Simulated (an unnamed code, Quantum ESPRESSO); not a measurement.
# honeycomb CdO, 1 layer in a field-effect set-up, part 2 of 7

Wanted: induced charge and band edges of honeycomb CdO, 1 layer beside a charged plate.

Quantum ESPRESSO 7.5; plane-wave DFT, PBE, GBRV ultrasoft pseudopotentials; geometry by the unnamed code with PAW datasets.

So far: Set-up; Relaxation with the unnamed code.

## Step 3: SCF with pw.x: neutral sheet, no gate

The neutral sheet is the reference for densities and bands.

Level of this step: plane-wave DFT, PBE, GBRV ultrasoft pseudopotentials (Quantum ESPRESSO 7.5).

File g0.in:

```
&control
  prefix = 'g0'
  outdir = './out'
  pseudo_dir = './pseudo'
  calculation = 'scf'
  tprnfor = .true.
  tefield = .true.
  dipfield = .true.
/
&system
  ibrav = 0
  nat = 2
  ntyp = 2
  ecutwfc = 40
  ecutrho = 200
  occupations = 'smearing'
  smearing = 'fd'
  degauss = 0.004
  edir = 3
  emaxpos = 0.251636
  eopreg = 0.01
  eamp = 0.0
  nbnd = 15
/
&electrons
  conv_thr = 1e-07
  mixing_beta = 0.4
  electron_maxstep = 120
  mixing_mode = 'local-TF'
/
ATOMIC_SPECIES
  O   15.9990  o_pbe_v1.2.uspp.F.UPF
  Cd  112.4140  cd_pbe_v1.uspp.F.UPF
CELL_PARAMETERS angstrom
  3.66607671980194 0.00000000000000 0.00000000000000
  -1.83303835990097 3.17491557157121 -0.00000000000000
  0.00000000000000 -0.00000000000000 22.00000000000000
ATOMIC_POSITIONS crystal
  O   0.666666666667 0.333333333333 0.499999880771
  Cd  0.333333333333 0.666666666667 0.500000119229
K_POINTS automatic
  12 12 1 0 0 0
```

On the command line:

```bash
$ OMP_NUM_THREADS=1 mpirun -n 4 pw.x -nk 4 -in g0.in > g0.out
```

Output:

```text
Program PWSCF v.7.5 starts
[citation notice left out]

     Parallel version (MPI & OpenMP), running on       4 processor cores
     Number of MPI processes:                 4
     Threads/MPI process:                     1

     MPI processes distributed on     1 nodes
[...]
Current dimensions of program PWSCF are:
     Max number of different atomic species (ntypx) = 10
     Max number of k-points (npk) =  40000
     Max angular momentum in pseudopotentials (lmaxx) =  4
     Presently no symmetry can be used with electric field

     K-points division:     npool     =       4
     Subspace diagonalization in iterative solution of the eigenvalue problem:
     a serial algorithm will be used

     G-vector sticks info
     --------------------
     sticks:   dense  smooth     PW     G-vecs:    dense   smooth      PW
     Sum         661     517    163                82615    58895   10913

     Using Slab Decomposition

     bravais-lattice index     =            0
     lattice parameter (alat)  =       6.9279  a.u.
     unit-cell volume          =    1728.0369 (a.u.)^3
     number of atoms/cell      =            2
     number of atomic types    =            2
     number of electrons       =        18.00
     number of Kohn-Sham states=           15
     kinetic-energy cutoff     =      40.0000  Ry
     charge density cutoff     =     200.0000  Ry
     scf convergence threshold =      1.0E-07
     mixing beta               =       0.4000
     number of iterations used =            8  local-TF  mixing
     Exchange-correlation= SLA  PW   PBE  PBE
                           (   1   4   3   4   0   0   0)

     celldm(1)=   6.927881  celldm(2)=   0.000000  celldm(3)=   0.000000
     celldm(4)=   0.000000  celldm(5)=   0.000000  celldm(6)=   0.000000

     crystal axes: (cart. coord. in units of alat)
               a(1) = (   1.000000   0.000000   0.000000 )
               a(2) = (  -0.500000   0.866025  -0.000000 )
               a(3) = (   0.000000  -0.000000   6.000966 )

     reciprocal axes: (cart. coord. in units 2 pi/alat)
               b(1) = (  1.000000  0.577350  0.000000 )
               b(2) = ( -0.000000  1.154701  0.000000 )
               b(3) = ( -0.000000  0.000000  0.166640 )

     PseudoPot. # 1 for O  read from file:
     ./pseudo/o_pbe_v1.2.uspp.F.UPF
     Pseudo is Ultrasoft + core correction, Zval =  6.0
     Generated by new atomic code, or converted to UPF format
     Using radial grid of  737 points,  5 beta functions with:
                l(1) =   0
                l(2) =   0
                l(3) =   1
                l(4) =   1
                l(5) =   2
     Q(r) pseudized with  8 coefficients,  rinner =    0.900   0.900   0.900
                                                       0.900   0.900

     PseudoPot. # 2 for Cd read from file:
     ./pseudo/cd_pbe_v1.uspp.F.UPF
     Pseudo is Ultrasoft + core correction, Zval = 12.0
     Generated by new atomic code, or converted to UPF format
     Using radial grid of  889 points,  6 beta functions with:
                l(1) =   0
                l(2) =   0
                l(3) =   1
                l(4) =   1
                l(5) =   2
                l(6) =   2
     Q(r) pseudized with  6 coefficients,  rinner =    1.000   1.000   1.000
                                                       1.000   1.000

     atomic species   valence    mass     pseudopotential
     O                 6.00    15.99900     O ( 1.00)
     Cd               12.00   112.41400     Cd( 1.00)

     No symmetry found

   Cartesian axes

     site n.     atom                  positions (alat units)
         1        O      tau(   1) = (   0.5000000   0.2886751   3.0004820  )
         2        Cd     tau(   2) = (  -0.0000000   0.5773503   3.0004835  )

     number of k points=    74  Fermi-Dirac smearing, width (Ry)=  0.0040
                       cart. coord. in units 2pi/alat
        k(    1) = (   0.0000000   0.0000000   0.0000000), wk =   0.0138889
        k(    2) = (   0.0000000   0.0962250   0.0000000), wk =   0.0277778
        k(    3) = (   0.0000000   0.1924501   0.0000000), wk =   0.0277778
        k(    4) = (   0.0000000   0.2886751   0.0000000), wk =   0.0277778
        k(    5) = (   0.0000000   0.3849002   0.0000000), wk =   0.0277778
        k(    6) = (   0.0000000   0.4811252   0.0000000), wk =   0.0277778
        k(    7) = (   0.0000000  -0.5773503   0.0000000), wk =   0.0138889
        k(    8) = (   0.0833333   0.0481125   0.0000000), wk =   0.0277778
        k(    9) = (   0.0833333   0.1443376   0.0000000), wk =   0.0277778
        k(   10) = (   0.0833333   0.2405626   0.0000000), wk =   0.0277778
[...]
k(   74) = (  -0.5000000  -0.8660254   0.0000000), wk =   0.0138889

     Dense  grid:    82615 G-vectors     FFT dimensions: (  32,  32, 192)

     Smooth grid:    58895 G-vectors     FFT dimensions: (  27,  27, 180)

     Check: negative core charge=   -0.000001

     Initial potential from superposition of free atoms

     starting charge      17.5000, renormalised to      18.0000

     negative rho (up, down):  2.305E-02 0.000E+00

     Adding external electric field

     Computed dipole along edir(3) :
        Dipole                0.0000 Ry au,          0.0000 Debye
        Dipole field          0.0000 Ry au,

        Potential amp.       -0.0000 Ry
        Total length         41.1582 bohr

     Starting wfcs are   13 randomized atomic wfcs +    2 random wfcs

     Self-consistent Calculation

     iteration #  1     ecut=    40.00 Ry     beta= 0.40
     Davidson diagonalization with overlap
     ethr =  1.00E-02,  avg # of iterations =  9.2

     negative rho (up, down):  2.176E-02 0.000E+00

     Adding external electric field

     Computed dipole along edir(3) :
        Dipole               -0.0402 Ry au,         -0.1021 Debye
        Dipole field         -0.0003 Ry au,

        Potential amp.        0.0240 Ry
        Total length         41.1582 bohr

     total energy              =    -146.98850701 Ry
     estimated scf accuracy    <       0.32434986 Ry

     iteration #  2     ecut=    40.00 Ry     beta= 0.40
[...]
negative rho (up, down):  2.163E-02 0.000E+00

[...]
Dipole               -0.0775 Ry au,         -0.1969 Debye
[...]
total energy              =    -146.97990283 Ry
     estimated scf accuracy    <       0.08147325 Ry

     iteration #  3     ecut=    40.00 Ry     beta= 0.40
[...]
negative rho (up, down):  2.252E-02 0.000E+00

[...]
Dipole               -0.0907 Ry au,         -0.2304 Debye
[...]
total energy              =    -146.98351480 Ry
     estimated scf accuracy    <       0.01284537 Ry

     iteration #  4     ecut=    40.00 Ry     beta= 0.40
[...]
negative rho (up, down):  2.266E-02 0.000E+00

[...]
Dipole               -0.0934 Ry au,         -0.2374 Debye
[...]
total energy              =    -146.98443540 Ry
     estimated scf accuracy    <       0.00184862 Ry

     iteration #  5     ecut=    40.00 Ry     beta= 0.40
[...]
negative rho (up, down):  2.298E-02 0.000E+00

[...]
Dipole               -0.0894 Ry au,         -0.2272 Debye
[...]
total energy              =    -146.98439904 Ry
     estimated scf accuracy    <       0.00059769 Ry

     iteration #  6     ecut=    40.00 Ry     beta= 0.40
[...]
negative rho (up, down):  2.310E-02 0.000E+00

[...]
Dipole               -0.0727 Ry au,         -0.1849 Debye
[...]
total energy              =    -146.98446652 Ry
     estimated scf accuracy    <       0.00029492 Ry

     iteration #  7     ecut=    40.00 Ry     beta= 0.40
[...]
negative rho (up, down):  2.308E-02 0.000E+00

[...]
Dipole               -0.0391 Ry au,         -0.0994 Debye
[...]
total energy              =    -146.98450453 Ry
     estimated scf accuracy    <       0.00019924 Ry

     iteration #  8     ecut=    40.00 Ry     beta= 0.40
[...]
negative rho (up, down):  2.326E-02 0.000E+00

[...]
Dipole               -0.0168 Ry au,         -0.0428 Debye
[...]
total energy              =    -146.98452799 Ry
     estimated scf accuracy    <       0.00003907 Ry

     iteration #  9     ecut=    40.00 Ry     beta= 0.40
[...]
negative rho (up, down):  2.365E-02 0.000E+00

[...]
Dipole               -0.0048 Ry au,         -0.0121 Debye
[...]
total energy              =    -146.98451472 Ry
     estimated scf accuracy    <       0.00009259 Ry

     iteration # 10     ecut=    40.00 Ry     beta= 0.40
[...]
negative rho (up, down):  2.363E-02 0.000E+00

[...]
Dipole               -0.0029 Ry au,         -0.0074 Debye
[...]
total energy              =    -146.98451798 Ry
     estimated scf accuracy    <       0.00001074 Ry

     iteration # 11     ecut=    40.00 Ry     beta= 0.40
[...]
negative rho (up, down):  2.357E-02 0.000E+00

[...]
Dipole               -0.0012 Ry au,         -0.0030 Debye
[...]
total energy              =    -146.98451934 Ry
     estimated scf accuracy    <       0.00000167 Ry

     iteration # 12     ecut=    40.00 Ry     beta= 0.40
[...]
negative rho (up, down):  2.356E-02 0.000E+00

[...]
Dipole               -0.0010 Ry au,         -0.0025 Debye
[...]
total energy              =    -146.98451960 Ry
     estimated scf accuracy    <       0.00000042 Ry

     iteration # 13     ecut=    40.00 Ry     beta= 0.40
[...]
negative rho (up, down):  2.361E-02 0.000E+00

[...]
Dipole               -0.0005 Ry au,         -0.0012 Debye
[...]
total energy              =    -146.98451966 Ry
     estimated scf accuracy    <       0.00000019 Ry

     iteration # 14     ecut=    40.00 Ry     beta= 0.40
[...]
negative rho (up, down):  2.357E-02 0.000E+00

[...]
Dipole               -0.0002 Ry au,         -0.0006 Debye
[...]
End of self-consistent calculation

          k = 0.0000 0.0000 0.0000 (  7301 PWs)   bands (ev):

   -20.0965 -10.8865 -10.8865  -9.9694  -9.9694  -9.9171  -5.2815  -3.4899
    -3.4899  -2.7151   0.5069   0.9943   1.5749   1.5833   2.9957

          k = 0.0000 0.0962 0.0000 (  7298 PWs)   bands (ev):

   -20.0804 -10.8769 -10.8448  -9.9950  -9.9721  -9.9009  -5.2078  -3.9369
    -3.5948  -2.2783   0.5732   1.0996   1.6670   1.6919   3.0810

          k = 0.0000 0.1925 0.0000 (  7332 PWs)   bands (ev):

   -20.0364 -10.8374 -10.7264 -10.0621  -9.9793  -9.8579  -5.0067  -4.6647
    -3.8805  -1.5688   0.7665   1.4147   1.9459   2.0157   3.3382

          k = 0.0000 0.2887 0.0000 (  7362 PWs)   bands (ev):

   -19.9767 -10.7487 -10.5519 -10.1477  -9.9893  -9.7984  -5.4442  -4.7318
    -4.2720  -0.7780   1.0727   1.9374   2.4181   2.5476   3.7690

          k = 0.0000 0.3849 0.0000 (  7404 PWs)   bands (ev):

   -19.9173 -10.6112 -10.3595 -10.2271  -9.9992  -9.7292  -6.1844  -4.6700
    -4.4553   0.0685   1.4701   2.6634   3.0857   3.2654   4.3460

          k = 0.0000 0.4811 0.0000 (  7392 PWs)   bands (ev):

   -19.8741 -10.4714 -10.2820 -10.2038 -10.0064  -9.6581  -6.7533  -4.9695
    -4.2514   0.9112   1.8926   3.3445   3.6407   3.9145   4.2671

[...]
the Fermi energy is    -3.0736 ev

!    total energy              =    -146.98451970 Ry
     estimated scf accuracy    <       0.00000003 Ry
     smearing contrib. (-TS)   =      -0.00000129 Ry
     internal energy E=F+TS    =    -146.98451841 Ry

     The total energy is F=E-TS. E is the sum of the following terms:
     one-electron contribution =    -614.18512975 Ry
     hartree contribution      =     316.01653041 Ry
     xc contribution           =     -46.64936107 Ry
     ewald contribution        =     197.83344200 Ry
     electric field correction =       0.00000000 Ry

     convergence has been achieved in  14 iterations

     negative rho (up, down):  2.357E-02 0.000E+00

     Forces acting on atoms (cartesian axes, Ry/au):

     atom    1 type  1   force =     0.00000198   -0.00000017    0.00009261
     atom    2 type  2   force =    -0.00000198    0.00000017   -0.00009261

     Total force =     0.000131     Total SCF correction =     0.000511
     SCF correction compared to forces is large: reduce conv_thr to get better values

[...]
=------------------------------------------------------------------------------=
   JOB DONE.
=------------------------------------------------------------------------------=
[key lines of the parts left out:]
Dipole field         -0.0000 Ry au,
```

Numbers from this step:

* free energy: -1999.8263 eV
* Fermi energy: -3.074 eV
* dipole along the normal: -1.25e-4 e·Å
* valence top, on the run's zero: -3.490 eV
* conduction bottom, on the run's zero: -2.715 eV
* gap by band count: 0.7748 eV

The run needed 14 iterations to bring the estimated error under 1e-07 Ry.

## Step 4: Density by pp.x

The density shows how far the electrons spill into the vacuum.

File g0.rho.in:

```
&inputpp
  prefix = 'g0'
  outdir = './out'
  filplot = 'g0.rho.dat'
  plot_num = 0
/
```

On the command line:

```bash
$ OMP_NUM_THREADS=1 mpirun -n 4 pp.x -in g0.rho.in > g0.rho.out
```

Output:

```text
[banner, memory and clock lines left out]
Program POST-PROC v.7.5 starts

          URL

     ./out/g0.save/

     IMPORTANT: XC functional enforced from input :
     Exchange-correlation= PBE
                           (   1   4   3   4   0   0   0)
     Any further DFT definition will be discarded
     Please, verify this is what you really want

     Check: negative core charge=   -0.000001

     negative rho (up, down):  2.357E-02 0.000E+00

     Adding external electric field

     Computed dipole along edir(3) :
        Dipole               -0.0002 Ry au,         -0.0006 Debye
        Dipole field         -0.0000 Ry au,

        Potential amp.        0.0001 Ry
        Total length         41.1582 bohr

     Calling punch_plot, plot_num =   0
     Writing data to file  g0.rho.dat
     Message from routine chdens:
     namelist plot not found or invalid, exiting
```

Read from the output:

- electrons by integration: 18.00 e

Mean over planes. Valence density, planar mean against z:

| z (Å) | valence density, planar mean (e/Å³) |
| --- | --- |
| 7 | 2.0e-5 |
| 8 | 3.0e-4 |
| 9 | 0.00520 |
| 10 | 0.120 |
| 11 | 1.36 |
| 12 | 0.120 |
| 13 | 0.00520 |
| 14 | 3.0e-4 |
| 15 | 2.0e-5 |

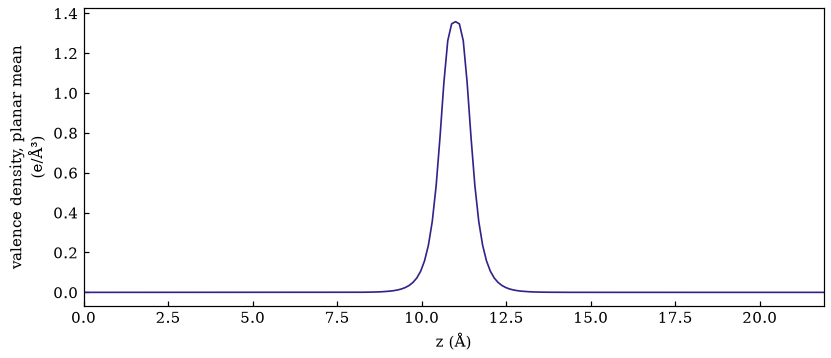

Valence density, planar mean against z.

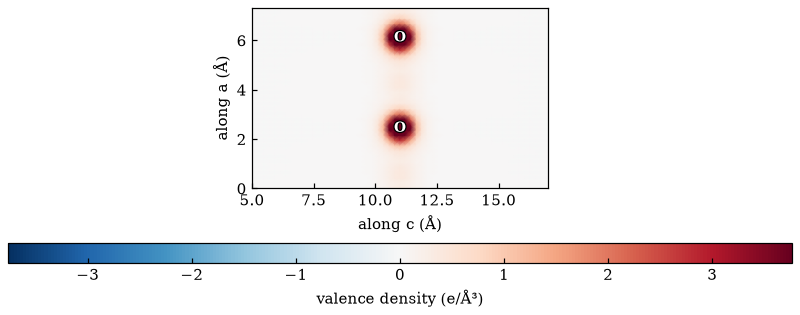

Valence density in the ca plane at fractional y = 0.333, with atoms of O within 0.2 Å of it. It is the smooth field of the valence electrons, not physical close to the nuclei. The far vacuum is left out of the map.

## Step 5: Potential by pp.x

The neutral sheet's potential is written as the reference.

File g0.pot.in:

```
&inputpp
  prefix = 'g0'
  outdir = './out'
  filplot = 'g0.pot.dat'
  plot_num = 11
/
```

On the command line:

```bash
$ OMP_NUM_THREADS=1 mpirun -n 4 pp.x -in g0.pot.in > g0.pot.out
```

(Part 2 of 7 ends here.)

[Logs are printed without paths, hosts, clocks, repeated set-up lines and the standing remarks that a program may print on its own settings, such as how far it seeks lower states.]

[Hosts, paths, dates, database ids (printed as entryN), source tags and the programs' standing remarks are cut or masked in the printed files.]

[Maps of the electrostatic potential energy from the unnamed code leave out the sawtooth potential of an applied field or a dipole correction, so their vacuum need not be flat; planar profiles and work functions include it.]
